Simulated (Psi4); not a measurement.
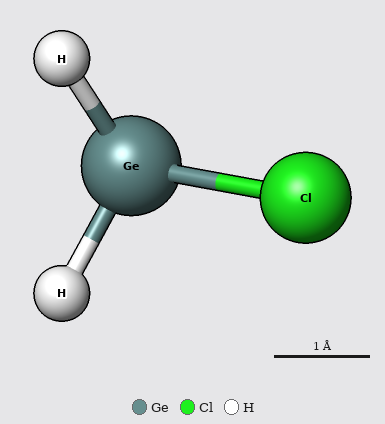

*The input geometry (ball-and-stick view, seen at a tilt). Sticks mark near contacts.*

## Single-point calculation of GeH$_{2}$Cl

The run: single-point calculation of GeH$_{2}$Cl, multiplicity 2. Method and program: CAM-B3LYP/def2-SVP, UKS (Psi4 1.11).

The input (input.inp)
```
memory 1.6 GB

molecule geom {
  0 2
  Ge
  Cl 1 2.17566
  H 1 1.529861 2 105.83276
  H 1 1.529784 3 115.10104 2 -116.48828
  symmetry c1
}

set basis def2-SVP
set reference uks

e_tot = energy('cam-b3lyp')
```

Run on 1 thread of AMD EPYC (Zen 3), 32 GiB of memory available, shared host.

Launched with:
```bash
psi4 -n 1 input.inp input.out
```

Log
```
Psi4 1.11 release

   => Loading Basis Set <=

    Name: DEF2-SVP
    Role: ORBITAL
    Keyword: BASIS

         ---------------------------------------------------------
                                   SCF
                              UKS Reference
                        1 Threads,   1525 MiB Core
         ---------------------------------------------------------

  ==> Geometry <==

    Molecular point group: c1
    Full point group: C1

    Geometry (in Angstrom), charge = 0, multiplicity = 2:

       Center              X                  Y                   Z               Mass
    ------------   -----------------  -----------------  -----------------  -----------------
         GE          -0.011267165834    -0.006169401044    -0.678405608972    73.921177761000
         CL          -0.011267165834    -0.006169401044     1.497254391028    34.968852682000
         H           -0.011267165834     1.465651968875    -1.095798151274     1.007825032230
         H            1.228623345184    -0.799081635685    -1.095779297050     1.007825032230

  Running in c1 symmetry.

  Rotational constants: A =      3.89637  B =      0.14555  C =      0.14260 [cm^-1]
  Rotational constants: A = 116810.31382  B =   4363.40590  C =   4275.11405 [MHz]
  Nuclear repulsion =  160.692341382514854

  Charge       = 0
  Multiplicity = 2
  Electrons    = 51
  Nalpha       = 26
  Nbeta        = 25

  ==> Algorithm <==

  SCF Algorithm Type is DF.
  DIIS enabled.
  MOM disabled.
  Fractional occupation disabled.
  Guess Type is SAD.
  Energy threshold   = 1.00e-06
  Density threshold  = 1.00e-06
  Integral threshold = 1.00e-12

  ==> Primary Basis <==

  Basis Set: DEF2-SVP
    Blend: DEF2-SVP
    Number of shells: 26
    Number of basis functions: 60
    Number of Cartesian functions: 64
    Spherical Harmonics?: true
    Max angular momentum: 2

  ==> DFT Potential <==

   => LibXC <=

    Version 7.1.2

   => Composite Functional: CAM-B3LYP <=

    CAM-B3LYP Hyb-GGA Exchange-Correlation Functional

    Deriv               =              1
    GGA                 =           TRUE
    Meta                =          FALSE

    Exchange Hybrid     =           TRUE
    MP2 Hybrid          =          FALSE

   => Exchange Functionals <=

    0.3500         Becke 88 [omega = 0.3300]
    0.4600   Short-range recipe for B88 functional - erf [omega = 0.3300]

   => Exact (HF) Exchange <=

    0.4600            HF,LR [omega = 0.3300]
    0.1900               HF

   => Correlation Functionals <=

    0.1900   Vosko, Wilk & Nusair (VWN5)
    0.8100   Lee, Yang & Parr

   => LibXC Density Thresholds  <==

    XC_HYB_GGA_XC_CAM_B3LYP:  1.00E-14

   => Molecular Quadrature <=

    Radial Scheme          =       TREUTLER
    Pruning Scheme         =           NONE
    Nuclear Scheme         =       TREUTLER

    Blocking Scheme        =         OCTREE
    BS radius alpha        =              1
    Pruning alpha          =              1
    Radial Points          =             75
    Spherical Points       =            302
    Total Points           =          86004
    Total Blocks           =            702
    Max Points             =            256
    Max Functions          =             59
    Weights Tolerance      =       1.00E-15

   => Loading Basis Set <=

    Name: (DEF2-SVP AUX)
    Role: JKFIT
    Keyword: DF_BASIS_SCF

  ==> Integral Setup <==

  DFHelper Memory: AOs need 0.036 GiB; user supplied 0.998 GiB.
  SCF_SUBTYPE=INCORE selected. In-core MEM_DF algorithm will be used.
  Using in-core AOs.

  ==> MemDFJK: Density-Fitted J/K Matrices <==

    J tasked:                   Yes
    K tasked:                   Yes
    wK tasked:                  Yes
    Omega:                3.300E-01
    Memory [MiB]:              1022
    Algorithm:                 Core
    Schwarz Cutoff:           1E-12
    Mask sparsity (%):       1.6667
    Fitting Condition:        1E-10

   => Auxiliary Basis Set <=

  Basis Set: (DEF2-SVP AUX)
    Blend: DEF2-UNIVERSAL-JKFIT
    Number of shells: 110
    Number of basis functions: 430
    Number of Cartesian functions: 566
    Spherical Harmonics?: true
    Max angular momentum: 5

  Cached 100.0% of DFT collocation blocks in 0.119 [GiB].

  Minimum eigenvalue in the overlap matrix is 1.9924825828E-02.
  Reciprocal condition number of the overlap matrix is 5.5293374527E-03.
    Using symmetric orthogonalization.

  ==> Pre-Iterations <==

  SCF Guess: Superposition of Atomic Densities via on-the-fly atomic UHF (no occupation information).

   -------------------------
    Irrep   Nso     Nmo
   -------------------------
     A         60      60
   -------------------------
    Total      60      60
   -------------------------

  ==> Iterations <==

                           Total Energy        Delta E     RMS |[F,P]|

   @DF-UKS iter SAD: -2534.57717062383290   -2.53458e+03   0.00000e+00
   @DF-UKS iter   1: -2536.74084855490673   -2.16368e+00   3.92629e-02 ADIIS/DIIS
   @DF-UKS iter   2: -2535.62613860313559    1.11471e+00   6.49191e-02 ADIIS/DIIS
   @DF-UKS iter   3: -2538.09900202027484   -2.47286e+00   3.81396e-03 ADIIS/DIIS
   @DF-UKS iter   4: -2538.11439998565993   -1.53980e-02   9.22007e-04 ADIIS/DIIS
   @DF-UKS iter   5: -2538.11653109141207   -2.13111e-03   1.99858e-04 ADIIS/DIIS
   @DF-UKS iter   6: -2538.11676838956009   -2.37298e-04   5.77159e-05 DIIS
   @DF-UKS iter   7: -2538.11681036165191   -4.19721e-05   1.54440e-05 DIIS
   @DF-UKS iter   8: -2538.11681295977041   -2.59812e-06   4.49996e-06 DIIS
   @DF-UKS iter   9: -2538.11681307261642   -1.12846e-07   1.28643e-06 DIIS
   @DF-UKS iter  10: -2538.11681308366678   -1.10504e-08   3.48171e-07 DIIS
  Energy and wave function converged.

  ==> Post-Iterations <==

   Electrons on quadrature grid:
      Nalpha   =   25.9999997558 ; deviation = -2.442e-07
      Nbeta    =   24.9999997685 ; deviation = -2.315e-07
      Ntotal   =   50.9999995243 ; deviation = -4.757e-07

   @Spin Contamination Metric:   1.775457906E-03
   @S^2 Expected:                7.500000000E-01
   @S^2 Observed:                7.517754579E-01
   @S   Expected:                5.000000000E-01
   @S   Observed:                5.000000000E-01

    Orbital Energies [Eh]
    ---------------------

    Alpha Occupied:

       1A   -398.804288     2A   -101.559519     3A    -49.865623
       4A    -44.402567     5A    -44.401578     6A    -44.400252
       7A     -9.514418     8A     -7.282602     9A     -7.276371
      10A     -7.274946    11A     -6.325804    12A     -4.503620
      13A     -4.501144    14A     -4.497110    15A     -1.326790
      16A     -1.324818    17A     -1.322065    18A     -1.321229
      19A     -1.319693    20A     -0.887919    21A     -0.634083
      22A     -0.450530    23A     -0.436772    24A     -0.394741
      25A     -0.367922    26A     -0.284073

    Alpha Virtual:

      27A      0.034155    28A      0.082118    29A      0.103137
      30A      0.186036    31A      0.319919    32A      0.329827
      33A      0.356440    34A      0.396831    35A      0.404185
      36A      0.475075    37A      0.513708    38A      0.530535
      39A      0.667408    40A      0.743049    41A      0.822239
      42A      0.864936    43A      0.880106    44A      0.889066
      45A      0.934168    46A      1.000723    47A      1.036875
      48A      1.040527    49A      1.336705    50A      1.498296
      51A      1.617445    52A      1.666443    53A      1.743564
      54A      1.891498    55A      1.963113    56A      2.434505
      57A      2.450658    58A      2.469620    59A      2.642453
      60A      2.718134

    Beta Occupied:

       1A   -398.802925     2A   -101.558689     3A    -49.864947
       4A    -44.401421     5A    -44.400240     6A    -44.399774
       7A     -9.513609     8A     -7.281451     9A     -7.274468
      10A     -7.274440    11A     -6.323567    12A     -4.501494
      13A     -4.497296    14A     -4.496291    15A     -1.324299
      16A     -1.320919    17A     -1.320902    18A     -1.317831
      19A     -1.316970    20A     -0.882388    21A     -0.610181
      22A     -0.439019    23A     -0.426620    24A     -0.380107
      25A     -0.363635

    Beta Virtual:

      26A     -0.082342    27A      0.045194    28A      0.090651
      29A      0.121820    30A      0.193028    31A      0.322475
      32A      0.334736    33A      0.377925    34A      0.407441
      35A      0.428707    36A      0.498573    37A      0.530354
      38A      0.542015    39A      0.674533    40A      0.751602
      41A      0.831003    42A      0.871805    43A      0.881389
      44A      0.896716    45A      0.945606    46A      1.006856
      47A      1.042476    48A      1.044267    49A      1.341851
      50A      1.511363    51A      1.628062    52A      1.679241
      53A      1.755260    54A      1.902256    55A      1.973831
      56A      2.445415    57A      2.458650    58A      2.483373
      59A      2.649316    60A      2.726449

    Final Occupation by Irrep:
              A
    DOCC [    25 ]
    SOCC [     1 ]
    NA   [    26 ]
    NB   [    25 ]

  @DF-UKS Final Energy: -2538.11681308366678

   => Energetics <=

    Nuclear Repulsion Energy =            160.6923413825148543
    One-Electron Energy =               -3850.6846004203339362
    Two-Electron Energy =                1235.8054416808688529
    DFT Exchange-Correlation Energy =     -83.9299957267160863
    Empirical Dispersion Energy =           0.0000000000000000
    VV10 Nonlocal Energy =                  0.0000000000000000
    Total Energy =                      -2538.1168130836663295

  UHF NO Occupations:
  HONO-2 :   24  A 1.9998289
  HONO-1 :   25  A 1.9994522
  HONO-0 :   26  A 1.0000000
  LUNO+0 :   27  A 0.0005478
  LUNO+1 :   28  A 0.0001711
  LUNO+2 :   29  A 0.0001009
  LUNO+3 :   30  A 0.0000346

Computation Completed

Properties will be evaluated at   0.000000,   0.000000,   0.000000 [a0]

Properties computed using the SCF density matrix

 Multipole Moments:

 ------------------------------------------------------------------------------------
     Multipole            Electronic (a.u.)      Nuclear  (a.u.)        Total (a.u.)
 ------------------------------------------------------------------------------------

 L = 1.  Multiply by 2.5417464519 to convert [e a0] to [Debye]
 Dipole X            :         -1.2245616            1.2571688            0.0326072
 Dipole Y            :         -0.6705616            0.6883699            0.0178083
 Dipole Z            :         -3.6816633            2.9343057           -0.7473576
 Magnitude           :                                                    0.7482805

 ------------------------------------------------------------------------------------

	total time  =          5 seconds =       0.08 minutes

    Psi4 run time: 0:00:04.77
```

Key numbers

- outcome: converged
- total energy: −2538.116813 hartree
- basis functions: 60
- ⟨S²⟩: 0.752
- dipole moment: 1.90 D
- wall time: 6 s
- peak memory: 0.36 GiB
